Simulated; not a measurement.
A series of runs on PtSe2 (1T monolayer).

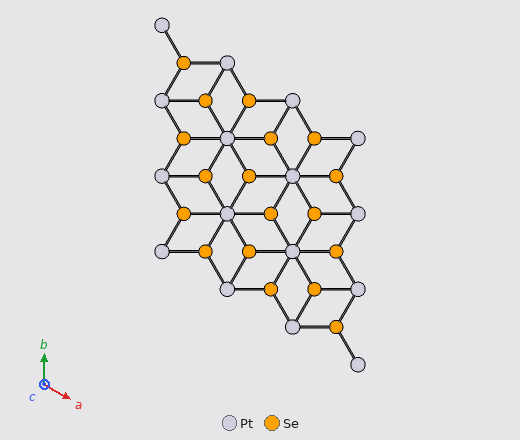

The structure (platinum light grey, selenium orange). 3×3×1 cells are drawn. Some periodic images of atoms are drawn too.

The cell holds 3 atoms: 1 Pt and 2 Se. Its edges and angles: a = 3.703 Å, b = 3.703 Å, c = 28.400 Å, α = 90.0°, β = 90.0°, γ = 120.0°. Vacuum lies along c.

```xyz
3
Lattice="3.7032 0.0000 0.0000 -1.8516 3.2070 0.0000 0.0000 0.0000 28.4000" Properties=species:S:1:pos:R:3
Pt    0.0000    0.0000   14.2000
Se    0.0000    2.1380   15.4920
Se    1.8516    1.0690   12.9080
```

The structure was relaxed with PBEsol. The runs that relaxed it are not among those shown. Spin-orbit coupling is left out unless a run names it.

G0W0 on PBEsol, 6×6×1 mesh, PAW set soft_1 files, bands and screening cutoff raised together. Program: an electronic-structure code.

| run | 1000 / bands | G0W0 gap (eV) |
| --- | --- | --- |
| 1648 bands, 165 eV | 0.6068 | 2.618 |
| 908 bands, 110 eV | 1.101 | 2.597 |
| 170 bands, 33 eV | 5.882 | 2.419 |

**Question.** Fit the values against 1000 / bands by a straight line and predict the withheld run, 435 bands, 66 eV (1000 / bands = 2.299). How good is the prediction?

Least squares: the means are x = 2.53 and y = 2.545 eV; Σ(x − x̄)(y − ȳ) = -0.6366 and Σ(x − x̄)² = 16.98, so the slope is -0.03749.

G0W0: 2.639 −0.0375 x eV, with an r.m.s. residual of 0.001 eV. It predicts 2.553 eV; the run gave 2.518 eV, a miss of −0.035 eV, 18 % of the range of the series. The form is too simple for this series.

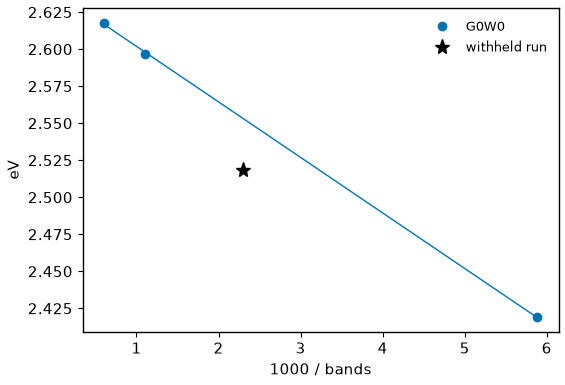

The fit and the withheld run.

The intercept estimates the gap at the basis limit on this mesh; the two highest rungs alone give 2.644 eV.

Limits: not at the basis limit; coarse mesh for a sheet; no spin polarisation; d states lean on the start; no spin-orbit coupling.

[Paths, hosts, dates, memory and timing lines, banners, echoed tables and standing remarks are left out of the program output.]

Measured cost of this study's runs, whether or not they are used above (G0W0, PBEsol, PtSe2, 3 atoms, k-mesh 6×6×1, cutoff 420 eV, contour deformation), all on 1 × NVIDIA H100 80GB HBM3 (shared by up to 6 runs) with 3 threads of AMD EPYC 7R13 (Zen 3), shared host:

| empty bands | screening cutoff | wall time |
| --- | --- | --- |
| 883 | 110 eV | 39 s |
| 410 | 66 eV | 42 s |
| 145 | 33 eV | 12 s |
| 1623 | 165 eV | 1.9 min |

[Logs are printed without paths, hosts, clocks, repeated set-up lines and the standing remarks that a program may print on its own settings, such as how far it seeks lower states.]

[Runs of the session that timed out or met a known fault of the program may be left out.]

[Cells called generated may have been cut or substituted from an entry of the Crystallography Open Database or the Materials Project.]

[Hosts, paths, dates, database ids (printed as entryN), source tags and the programs' standing remarks are cut or masked in the printed files.]
